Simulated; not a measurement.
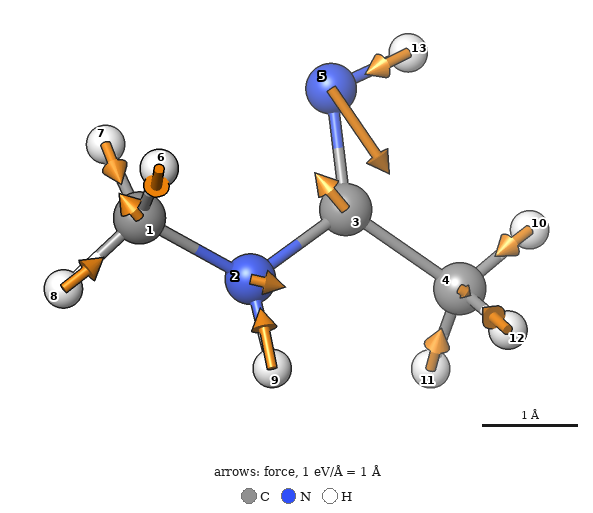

Starting geometry of C$_{3}$H$_{8}$N$_{2}$ with the computed forces as orange arrows. Style: ball-and-stick. Shown at a tilt.

The start comes from PBE-D4/def2-SVP.

All numbers below come from an electronic-structure code, RKS PBE0-D4/def2-TZVP. (force threshold 0.005 eV/Å; at most 150 steps)

**What follows when this structure is relaxed?**

It isn't relaxed: the largest force vector, on N5, is 1.11 eV/Å. The final displacements have little in common with the starting forces (cosine between the two patterns 0.22). H6 moves most after the best rigid fit: 0.18 Å. By element the largest moves are H 0.18 Å, N 0.05 Å, C 0.02 Å. Among the contacts that change: C1–H6 1.116 → 1.096 Å, C3–N5 1.294 → 1.277 Å, C1–H7 1.107 → 1.091 Å, N2–C3 1.379 → 1.363 Å. The energy falls by 0.066 eV in 11 accepted moves (13 points after the start). The largest force component goes from 1.1 to 0.0031 eV/Å. The line search rejected the trial steps at points 3, 12 of the run, counted from 0.

Cost: the PBE0-D4/def2-TZVP relaxation behind this (13 atoms in its input) took 35 s of wall time on 4 threads of Arm Neoverse V2. The command was `dft run in.yaml --threads 4 --pin off --events-out ev --progress --plain --max-ram 10444MiB`. The host was shared, and the program was a development build.
